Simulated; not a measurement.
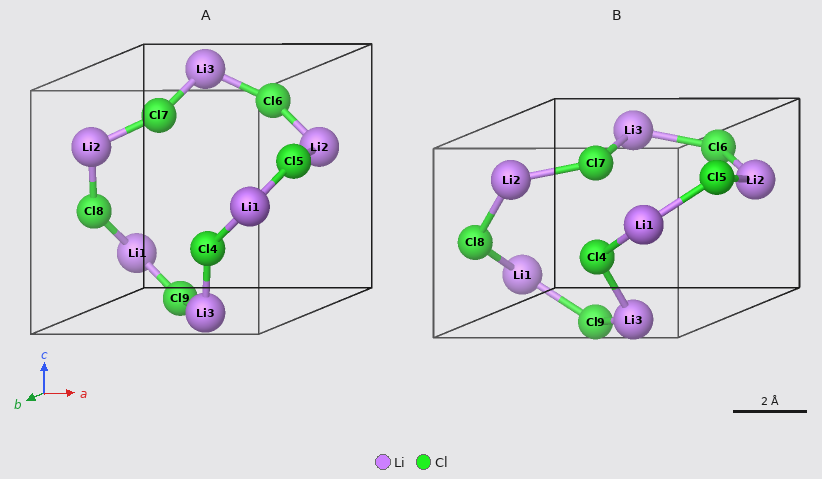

Two geometries of a crystal of LiCl2 (built on the quartz_152 type) (coarse preliminary run), drawn at one scale. One is the start of a relaxation, the other its converged end. The picture is a ball-and-stick view of the cell of the calculation, seen from a free direction.

Level of theory: DFT PBE, scalar-relativistic, plane waves, PAW. Set-up: plane-wave cutoff 420 eV; k-point mesh 3 × 3 × 4; occupations gaussian; smearing width 0.1 eV; no spin polarisation; cell and atoms relaxed; force threshold 0.04 eV/Å; at most 70 steps.

**Which of the two is the end point?**

Structure B is the relaxed one. Case: quartz type (P3_121, No. 152). The largest moves relative to the cell, 0.84 Å, are those of Cl4, Cl5, Cl6, Cl7, Cl8 and Cl9. Cl5 goes roughly along [−1 −3 1]. By element the largest moves are Cl 0.84 Å, Li 0.69 Å. Cell: a = b 6.307 → 6.766 Å (+7.3 %), c 6.938 → 5.387 Å (−22.4 %). Volume −10.6 %. Some distances before and after: Cl4–Cl7 4.278 → 2.682 Å, Cl4–Cl7 (another image) 3.343 → 2.706 Å, Li1–Cl5 2.062 → 2.436 Å, Li1–Cl4 2.069 → 2.396 Å. Bond angles that change, for instance: Cl5–Li1–Cl9 108.3° → 67.5°, Li1–Cl4–Li3 144.0° → 118.5°, Cl4–Li1–Cl5 110.4° → 123.0°. The space group stays P3_121 (No. 152). After 10 accepted moves (12 points after the start) the energy has fallen by 4.015 eV per cell of the calculation. Largest force component: 0.6 eV/Å at the start, 0.032 eV/Å at the end. The pressure goes from 6.60 to −0.07 GPa. The line search rejected the trial step at point 9 of the run. At 1 point the geometry stayed and the basis and grid were re-selected for the new cell (energy shift of 0.7 meV per cell of the calculation at most each time). The run took 41 s on 1 thread of AMD EPYC 9R45 96-Core Processor (Zen 5), with other jobs on the host, peak memory 0.46 GiB.

Limits of the set-up: an odd number of electrons was run without spin polarisation, which fails if the electron would localise.
